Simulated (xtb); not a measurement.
**A workflow on Si2H4OF2 (SMILES O[SiH](F)[SiH2]F)**

Aim: a structure relaxation (singlet Si2H4OF2, GFN2-xTB), then a geometry optimisation (singlet BPNH5, GFN2-xTB), then a geometry optimisation (singlet BSi2PNH9OF2, GFN2-xTB) of F2H4OSi2 and its partners. 

Program for the calculation: xtb 6.7.1 later snapshot.

**1. The molecule**

Si2H4OF2: 9 atoms, total charge 0, spin state singlet. SMILES: `O[SiH](F)[SiH2]F`. The shape is that of a PBE0-D4/def2-TZVP optimisation. This is one conformer, not always the lowest. The run starts from this shape.

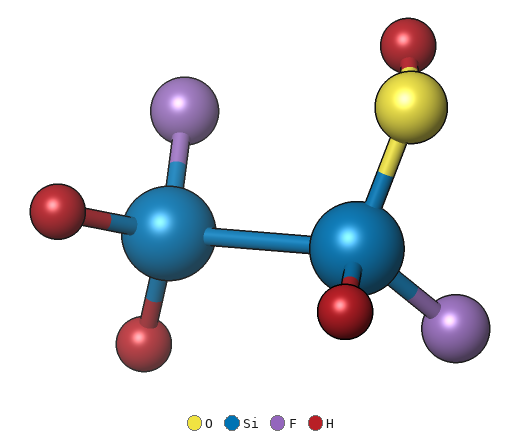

The structure, seen from a chosen angle (oxygen yellow, silicon blue, fluorine purple, hydrogen red).

**2. A structure relaxation at GFN2-xTB (run 1)**

Input file .CHRG:

```
0
```

Input file .UHF:

```
0
```

Input file start.xyz:

```xyz
9

O      0.844300     1.766700    -0.485000
Si     0.969400     0.137800    -0.453100
F      0.986700    -0.459700    -1.938500
Si    -0.894000    -0.772400     0.668300
F     -2.133900     0.202600     0.333800
H     -0.014200     2.154900    -0.665100
H      2.284600    -0.163900     0.153800
H     -1.253000    -2.143900     0.226600
H     -0.701500    -0.768300     2.142300
```

Command:

```console
$ xtb start.xyz --gfn 2 -o tight --parallel 1 | tee start.out
```

Output:

```text
* xtb version 6.7.1
   ID    Z sym.   atoms
    1    8 O      1
    2   14 Si     2, 4
    3    9 F      3, 5
    4    1 H      6-9

           -------------------------------------------------
          |                Calculation Setup                |
           -------------------------------------------------

          program call               : xtb start.xyz --gfn 2 -o tight --parallel 1
          coordinate file            : start.xyz
          omp threads                :                     1

           -------------------------------------------------
          |                 G F N 2 - x T B                 |
           -------------------------------------------------

      * Hamiltonian:
        H0-scaling (s, p, d)           1.850000    2.230000    2.230000
        zeta-weighting                 0.500000
      * Dispersion:
        s8                             2.700000
        a1                             0.520000
        a2                             5.000000
        s9                             5.000000
      * Repulsion:
        kExp                           1.500000    1.000000
        rExp                           1.000000
      * Coulomb:
        alpha                          2.000000
        third order                    shell-resolved
        anisotropic                    true
        a3                             3.000000
        a5                             4.000000
        cn-shift                       1.200000
        cn-exp                         4.000000
        max-rad                        5.000000

          ...................................................
          :                      SETUP                      :
          :.................................................:
          :  # basis functions                  36          :
          :  # atomic orbitals                  34          :
          :  # shells                           16          :
          :  # electrons                        32          :
          :  max. iterations                   250          :
          :  Hamiltonian                  GFN2-xTB          :
          :  restarted?                      false          :
          :  GBSA solvation                  false          :
          :  PC potential                    false          :
          :  electronic temp.          300.0000000     K    :
          :  accuracy                    1.0000000          :
          :  -> integral cutoff          0.2500000E+02      :
          :  -> integral neglect         0.1000000E-07      :
          :  -> SCF convergence          0.1000000E-05 Eh   :
          :  -> wf. convergence          0.1000000E-03 e    :
          :  Broyden damping             0.4000000          :
          :  net charge                          0          :
          :  unpaired electrons                  0          :
          ...................................................

 iter      E             dE          RMSdq      gap      omega  full diag
   1    -19.2290396 -0.192290E+02  0.665E+00    4.81       0.0  T
   2    -19.2776877 -0.486481E-01  0.347E+00    4.47       1.0  T
   3    -19.2818690 -0.418138E-02  0.181E+00    4.58       1.0  T
[... 8 lines of this table left out ...]
  12    -19.2824979 -0.176762E-09  0.345E-04    4.61      96.7  T

   *** convergence criteria satisfied after 12 iterations ***

         #    Occupation            Energy/Eh            Energy/eV
      -------------------------------------------------------------
         1        2.0000           -0.8706724             -23.6922
       ...           ...                  ...                  ...
        10        2.0000           -0.5158883             -14.0380
        11        2.0000           -0.5119053             -13.9297
        12        2.0000           -0.5061363             -13.7727
[... 8 lines of this table left out ...]
        21                         -0.1230509              -3.3484
       ...                                ...                  ...
        34                          0.9892262              26.9182
      -------------------------------------------------------------
                  HL-Gap            0.1694746 Eh            4.6116 eV
             Fermi-level           -0.2933236 Eh           -7.9817 eV

 SCC (total)                   0 d,  0 h,  0 min,  0.005 sec
 SCC setup                      ...        0 min,  0.000 sec (  1.274%)
 Dispersion                     ...        0 min,  0.000 sec (  0.618%)
 classical contributions        ...        0 min,  0.000 sec (  0.126%)
 integral evaluation            ...        0 min,  0.001 sec ( 13.857%)
 iterations                     ...        0 min,  0.003 sec ( 59.789%)
 molecular gradient             ...        0 min,  0.001 sec ( 23.045%)
 printout                       ...        0 min,  0.000 sec (  1.056%)

[... 3 lines left out ...]
         :: total energy             -19.201118838493 Eh    ::
[... 60 lines left out ...]
 * total energy  :   -19.2011188 Eh     change       -0.1338449E-09 Eh
[... 50 lines left out ...]
 * total energy  :   -19.2056302 Eh     change       -0.2439244E-03 Eh
[... 52 lines left out ...]
 * total energy  :   -19.2060258 Eh     change       -0.6946688E-04 Eh
[... 54 lines left out ...]
 * total energy  :   -19.2061770 Eh     change       -0.5748600E-04 Eh
[... 54 lines left out ...]
 * total energy  :   -19.2063142 Eh     change       -0.5096201E-04 Eh
[... 52 lines left out ...]
 * total energy  :   -19.2064464 Eh     change       -0.2998652E-04 Eh
[... 54 lines left out ...]
 * total energy  :   -19.2065527 Eh     change       -0.4861364E-04 Eh
[... 61 lines left out ...]
 * total energy  :   -19.2067761 Eh     change       -0.3022379E-04 Eh
[... 54 lines left out ...]
 * total energy  :   -19.2068658 Eh     change       -0.3643849E-04 Eh
[... 54 lines left out ...]
 * total energy  :   -19.2069986 Eh     change       -0.4831281E-04 Eh
[... 54 lines left out ...]
 * total energy  :   -19.2071011 Eh     change       -0.3395452E-04 Eh
[... 54 lines left out ...]
 * total energy  :   -19.2072205 Eh     change       -0.3993090E-04 Eh
[... 50 lines left out ...]
 * total energy  :   -19.2073360 Eh     change       -0.1821231E-04 Eh
[... 50 lines left out ...]
 * total energy  :   -19.2075687 Eh     change       -0.9334809E-04 Eh
[... 61 lines left out ...]
 * total energy  :   -19.2076613 Eh     change       -0.1762256E-03 Eh
[... 51 lines left out ...]
 * total energy  :   -19.2077211 Eh     change       -0.1190585E-04 Eh
[... 56 lines left out ...]
 * total energy  :   -19.2077902 Eh     change       -0.1958884E-04 Eh
[... 54 lines left out ...]
 * total energy  :   -19.2078573 Eh     change       -0.2166196E-04 Eh
[... 54 lines left out ...]
 * total energy  :   -19.2079368 Eh     change       -0.1963717E-04 Eh
[... 52 lines left out ...]
 * total energy  :   -19.2079821 Eh     change       -0.5695508E-04 Eh
[... 51 lines left out ...]
 * total energy  :   -19.2080986 Eh     change       -0.1335861E-04 Eh
[... 65 lines left out ...]
 * total energy  :   -19.2081421 Eh     change       -0.4951274E-05 Eh
[... 52 lines left out ...]
 * total energy  :   -19.2081425 Eh     change        0.9889678E-05 Eh
[... 51 lines left out ...]
 * total energy  :   -19.2082586 Eh     change       -0.6556539E-04 Eh
[... 50 lines left out ...]
 * total energy  :   -19.2071093 Eh     change        0.1254969E-02 Eh
[... 51 lines left out ...]
 * total energy  :   -19.2080239 Eh     change        0.4893289E-03 Eh
[... 52 lines left out ...]
 * total energy  :   -19.1867167 Eh     change        0.2211278E-01 Eh
[... 50 lines left out ...]
 * total energy  :   -19.2093431 Eh     change       -0.9347419E-04 Eh
[... 54 lines left out ...]
 * total energy  :   -19.2096874 Eh     change       -0.2009409E-03 Eh
[... 50 lines left out ...]
 * total energy  :   -19.2100742 Eh     change       -0.1246382E-03 Eh
[... 61 lines left out ...]
 * total energy  :   -19.2104306 Eh     change       -0.4502153E-04 Eh
[... 55 lines left out ...]
 * total energy  :   -19.2104777 Eh     change       -0.1343585E-04 Eh
[... 52 lines left out ...]
 * total energy  :   -19.2104950 Eh     change       -0.2787356E-05 Eh
[... 50 lines left out ...]
 * total energy  :   -19.2104997 Eh     change       -0.1914506E-05 Eh
[... 49 lines left out ...]
 * total energy  :   -19.2105042 Eh     change       -0.1230089E-05 Eh
[... 50 lines left out ...]
 * total energy  :   -19.2105083 Eh     change       -0.1318802E-05 Eh
[... 47 lines left out ...]
 * total energy  :   -19.2105115 Eh     change       -0.1034353E-05 Eh
[... 47 lines left out ...]
 * total energy  :   -19.2105147 Eh     change       -0.1085594E-05 Eh
[... 36 lines left out ...]
   *** GEOMETRY OPTIMIZATION CONVERGED AFTER 118 ITERATIONS ***
[... 52 lines left out ...]
          |                Final Singlepoint                |
[... 30 lines left out ...]
   *** convergence criteria satisfied after 3 iterations ***
[... 16 lines left out ...]
 SCC (total)                   0 d,  0 h,  0 min,  0.003 sec
 SCC setup                      ...        0 min,  0.000 sec (  1.318%)
 Dispersion                     ...        0 min,  0.000 sec (  0.526%)
 classical contributions        ...        0 min,  0.000 sec (  0.208%)
 integral evaluation            ...        0 min,  0.001 sec ( 22.875%)
 iterations                     ...        0 min,  0.001 sec ( 31.636%)
 molecular gradient             ...        0 min,  0.001 sec ( 40.542%)
 printout                       ...        0 min,  0.000 sec (  2.489%)

         :::::::::::::::::::::::::::::::::::::::::::::::::::::
         ::                     SUMMARY                     ::
         :::::::::::::::::::::::::::::::::::::::::::::::::::::
         :: total energy             -19.210516754931 Eh    ::
         :: gradient norm              0.000084015398 Eh/a0 ::
         :: HOMO-LUMO gap              4.531403480300 eV    ::
         ::.................................................::
         :: SCC energy               -19.300467834216 Eh    ::
         :: -> isotropic ES            0.070451689068 Eh    ::
         :: -> anisotropic ES         -0.000810076839 Eh    ::
         :: -> anisotropic XC         -0.001786654594 Eh    ::
         :: -> dispersion             -0.005011051581 Eh    ::
         :: repulsion energy           0.089951079286 Eh    ::
         :: add. restraining           0.000000000000 Eh    ::
         :: total charge               0.000000000000 e     ::
         :::::::::::::::::::::::::::::::::::::::::::::::::::::

           -------------------------------------------------
          |                Property Printout                |
           -------------------------------------------------

    * Orbital Energies and Occupations

         #    Occupation            Energy/Eh            Energy/eV
      -------------------------------------------------------------
         1        2.0000           -0.8671529             -23.5964
       ...           ...                  ...                  ...
         4        2.0000           -0.6784243             -18.4609
         5        2.0000           -0.6291090             -17.1189
         6        2.0000           -0.5653933             -15.3851
[... 20 lines of this table left out ...]
        27                          0.1450235               3.9463
       ...                                ...                  ...
        34                          1.0588516              28.8128
      -------------------------------------------------------------
                  HL-Gap            0.1665260 Eh            4.5314 eV
             Fermi-level           -0.3038688 Eh           -8.2687 eV

     #   Z          covCN         q      C6AA      α(0)
     1   8          1.576    -0.490    22.732     6.434
     2  14          3.348     0.531   111.838    21.125
     3   9          0.705    -0.308    12.424     4.162
[... 5 lines of this table left out ...]
     9   1          0.919    -0.079     4.871     3.452

 Mol. C6AA /au·bohr⁶  :       1525.073789
 Mol. C8AA /au·bohr⁸  :      60843.210935
 Mol. α(0) /au        :         66.922533

Wiberg/Mayer (AO) data.
largest (>0.10) Wiberg bond orders for each atom

 ---------------------------------------------------------------------------
     #   Z sym  total        # sym  WBO       # sym  WBO       # sym  WBO
 ---------------------------------------------------------------------------
     1   8      2.170 --     2      1.200     6      0.883
     2  14      4.026 --     1      1.200     3      1.056     7      0.878
                             4      0.792
     3   9      1.140 --     2      1.056
     4  14      3.765 --     5      1.099     8      0.895     9      0.894
                             2      0.792
     5   9      1.162 --     4      1.099
     6   1      0.906 --     1      0.883
     7   1      0.995 --     2      0.878
     8   1      0.994 --     4      0.895
     9   1      0.994 --     4      0.894
 ---------------------------------------------------------------------------

Topologies differ in total number of bonds
Writing topology from bond orders to xtbtopo.mol

molecular dipole:
                 x           y           z       tot (Debye)
 q only:       -0.142       0.356      -0.487
   full:        0.004       0.514      -0.690       2.186
molecular quadrupole (traceless):
                xx          xy          yy          xz          yz          zz
 q only:       -1.523       3.379       3.152       2.077      -1.294      -1.629
  q+dip:       -1.554       4.139       4.054       2.670      -1.518      -2.500
   full:       -2.247       3.910       3.553       1.642      -2.365      -1.306

           -------------------------------------------------
          |                Geometry Summary                 |
           -------------------------------------------------

      molecular mass/u    :      114.1989717
   center of mass at/Å    :        0.1281853      -0.1092723       0.1780402
  moments of inertia/u·Å² :        0.9238100E+02   0.2981099E+03   0.3341397E+03
rotational constants/cm⁻¹ :        0.1824794E+00   0.5654838E-01   0.5045085E-01

 * 8 selected distances

     #   Z          #   Z                                           value/Å
     1   8          2  14                                         1.6193135
     2  14          3   9                                         1.6223719
     2  14          4  14                                         2.2835188 (max)
     4  14          5   9                                         1.6164327
     1   8          6   1                                         0.9542275 (min)
     2  14          7   1                                         1.4599329
     4  14          8   1                                         1.4605193
     4  14          9   1                                         1.4625505

 * 5 distinct bonds (by element types)

   Z      Z             #   av. dist./Å        max./Å        min./Å
   1 H    8 O           1     0.9542275     0.9542275     0.9542275
   1 H   14 Si          3     1.4610009     1.4625505     1.4599329
   8 O   14 Si          1     1.6193135     1.6193135     1.6193135
   9 F   14 Si          2     1.6194023     1.6223719     1.6164327
  14 Si  14 Si          1     2.2835188     2.2835188     2.2835188

optimized geometry written to: xtbopt.xyz

           -------------------------------------------------
          | TOTAL ENERGY              -19.210516754931 Eh   |
          | GRADIENT NORM               0.000084015398 Eh/α |
          | HOMO-LUMO GAP               4.531403480300 eV   |
           -------------------------------------------------

------------------------------------------------------------------------
------------------------------------------------------------------------
 total:
 * wall-time:     0 d,  0 h,  0 min,  0.410 sec
 *  cpu-time:     0 d,  0 h,  0 min,  0.409 sec
 * ratio c/w:     0.996 speedup
 SCF:
 * wall-time:     0 d,  0 h,  0 min,  0.005 sec
 *  cpu-time:     0 d,  0 h,  0 min,  0.005 sec
 * ratio c/w:     1.000 speedup
 ANC optimizer:
 * wall-time:     0 d,  0 h,  0 min,  0.400 sec
 *  cpu-time:     0 d,  0 h,  0 min,  0.398 sec
 * ratio c/w:     0.996 speedup
```

Standard error:

```text
normal termination of xtb
```

It also wrote xtbopt.xyz:

```text
9
 energy: -19.210516754931 gnorm: 0.000084015398 xtb: 6.7.1
O            0.17903932647704        1.13912877379512       -1.46097622616983
Si           0.79965673816905        0.39271323510606       -0.16487686644784
F            1.91784644569240       -0.63031312350349       -0.74380605261337
Si          -0.97531414260510       -0.75531714768330        0.69881382434998
F           -0.99392139302824       -0.46421073812258        2.28870843527072
H            0.72028048739730        1.51282406769614       -2.15232258476901
H            1.63779619589586        1.29036457611128        0.62452043990971
H           -2.29914092718015       -0.31726268654240        0.26440937251886
H           -0.89784273082112       -2.21412695685793        0.62862965795366
```

Wall time 0.42 s (1 thread of Arm Neoverse V2, shared host).

Steps, from the record of the run:

```tsv
step	energy from the first frame kept (eV)
0	0.0000
5	-0.1316
10	-0.1391
15	-0.1450
20	-0.1531
25	-0.1579
30	-0.1628
35	-0.1687
40	-0.1765
45	-0.1797
50	-0.1828
55	-0.1860
60	-0.1872
65	-0.1903
70	-0.1911
75	-0.1972
80	-0.2069
85	-0.2238
90	-0.2403
95	-0.2539
100	-0.2551
105	-0.2554
110	-0.2555
115	-0.2557
117	-0.2557
```

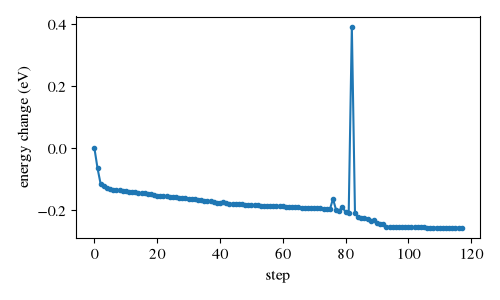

Energy along the run.

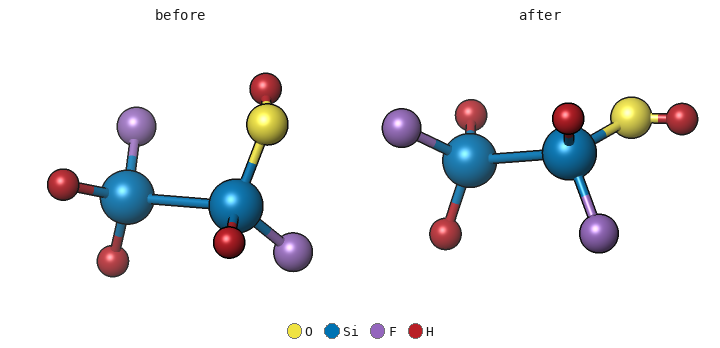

Before and after, at one scale.

After the run. Bond lengths: O1–Si2 1.619 Å, Si2–F3 1.622 Å, Si2–Si4 2.284 Å, Si4–F5 1.616 Å, O1–H6 0.954 Å, Si2–H7 1.460 Å, Si4–H8 1.461 Å, Si4–H9 1.463 Å. Some angles: O1–Si2–F3 105.6°, O1–Si2–Si4 103.7°, F3–Si2–Si4 110.7°, Si2–Si4–F5 106.9°, O1–Si2–H7 111.7°, F3–Si2–H7 100.7°, Si4–Si2–H7 123.4°, Si2–O1–H6 122.9°, Si2–Si4–H8 116.2°, Si2–Si4–H9 116.2°.

**3. BPNH5: a structure relaxation at GFN2-xTB (run 2)**

.CHRG is that of step 2.

.UHF is that of step 2.

Input file start.xyz:

```xyz
8
BH5NP
N     -1.055670     0.633790    -0.404050
B      0.280630     0.554470    -0.074010
P      1.178110    -1.131910    -0.098650
H     -1.621670    -0.167900    -0.634830
H     -1.567550     1.498310    -0.467360
H      0.878460     1.535790     0.153450
H      0.134160    -1.906000     0.381060
H      1.773530    -1.016540     1.144390
```

Command:

```console
$ xtb start.xyz -o tight > xtb.out 2> xtb.err
```

Output (excerpt; [...] marks lines left out):

```text
* xtb version 6.7.1
[...]
          :  # basis functions                  23          :
[...]
          :  # electrons                        18          :
[...]
          :  Hamiltonian                  GFN2-xTB          :
[...]
          :  net charge                          0          :
          :  unpaired electrons                  0          :
[...]
   *** convergence criteria satisfied after 12 iterations ***
[...]
   *** GEOMETRY OPTIMIZATION CONVERGED AFTER 1 ITERATIONS ***
[...]
   *** convergence criteria satisfied after 3 iterations ***
[...]
         ::                     SUMMARY                     ::
         :::::::::::::::::::::::::::::::::::::::::::::::::::::
         :: total energy              -9.232130592547 Eh    ::
         :: gradient norm              0.000646610214 Eh/a0 ::
         :: HOMO-LUMO gap              4.344111246346 eV    ::
         ::.................................................::
         :: SCC energy                -9.333619180751 Eh    ::
         :: -> isotropic ES            0.031494743782 Eh    ::
         :: -> anisotropic ES          0.003303384733 Eh    ::
         :: -> anisotropic XC          0.004376180911 Eh    ::
         :: -> dispersion             -0.003384795484 Eh    ::
         :: repulsion energy           0.101488588203 Eh    ::
         :: add. restraining           0.000000000000 Eh    ::
         :: total charge               0.000000000000 e     ::
         :::::::::::::::::::::::::::::::::::::::::::::::::::::
[...]
         9        2.0000           -0.3659208              -9.9572 (HOMO)
        10                         -0.2062777              -5.6131 (LUMO)
[...]
     #   Z          covCN         q      C6AA      α(0)
     1   7          2.582    -0.317    28.170     7.882
     2   5          2.732     0.265    17.457     6.998
     3  15          2.928    -0.244   171.627    23.538
     4   1          0.860     0.168     1.288     1.778
     5   1          0.860     0.165     1.306     1.790
     6   1          0.939    -0.107     5.802     3.766
     7   1          0.977     0.030     2.572     2.506
     8   1          0.977     0.040     2.442     2.442
[...]
          | TOTAL ENERGY               -9.232130592547 Eh   |
          | GRADIENT NORM               0.000646610214 Eh/α |
          | HOMO-LUMO GAP               4.344111246346 eV   |
           -------------------------------------------------
[...]
```

Standard error:

```text
normal termination of xtb
```

It also wrote xtbopt.xyz:

```text
8
 energy: -9.232130592547 gnorm: 0.000646610214 xtb: 6.7.1
N           -1.05567000000000        0.63379000000000       -0.40405000000000
B            0.28063000000000        0.55447000000000       -0.07401000000000
P            1.17811000000000       -1.13191000000000       -0.09865000000000
H           -1.62167000000000       -0.16790000000000       -0.63483000000000
H           -1.56755000000000        1.49831000000000       -0.46736000000000
H            0.87846000000000        1.53579000000000        0.15345000000000
H            0.13416000000000       -1.90600000000000        0.38106000000000
H            1.77353000000000       -1.01654000000000        1.14439000000000
```

It took 0.021 s on 1 thread of Arm Neoverse V2, shared host.

(Continued in part 2 of 2.)
